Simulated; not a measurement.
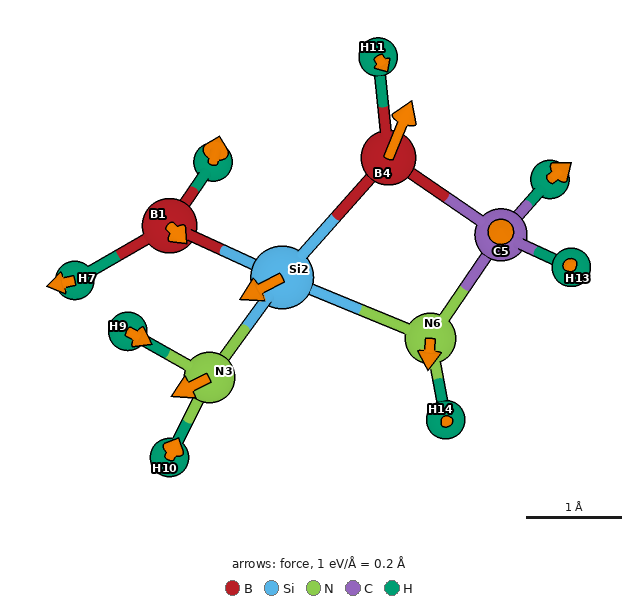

Starting geometry of CH8B2N2Si with the computed forces as orange arrows. Style: ball-and-stick. Shown from a free direction.

The run was meant to prepare an end point of a later path (torsion) calculation, from a guessed geometry; whether the relaxed structure still is that end point isn't judged here.

The calculation used RKS PBE/def2-SVP. Set-up: no spin polarisation; force threshold 0.015 eV/Å; at most 40 steps.

### Is this structure relaxed? If not, where do the atoms go?

It isn't relaxed: the largest force vector, on a B atom, is 3.58 eV/Å. The final displacements have little in common with the starting forces (cosine between the two patterns 0.13). Over 30 accepted moves (31 points after the start) the energy falls by 61.0 kcal/mol. The largest force component goes from 2.9 to 0.011 eV/Å. The line search rejected the trial step at point 11 of the run, counted from 0. The atom that moves furthest after the best rigid fit is an H atom (1.63 Å). Largest moves by element: H 1.63 Å, B 1.15 Å, Si 0.73 Å, N 0.73 Å, C 0.50 Å. Near-neighbour distances that change, for instance: B–N 3.140 → 1.530 Å, N–Si 1.771 → 2.038 Å, B–Si 1.860 → 1.960 Å, B–Si 1.979 → 2.073 Å. New bonds form: B–N (3.14 → 1.53 Å). Among the angles between lasting bonds that change: B–Si–N 113.6° → 43.7°, Si–N–H 106.1° → 125.3°, N–Si–B 112.2° → 130.7°.

Cost: the PBE/def2-SVP relaxation behind this (14 atoms in its input) took 1.7 min of wall time on 2 threads of Arm Neoverse V1, with a peak memory of 0.17 GiB. Launch command: `dft run input.yaml --threads 2 --pin off --max-ram 3072MiB --backend cpu --events-out ev --progress --plain --runs-dir out`. The host was shared, and the program was a development build.
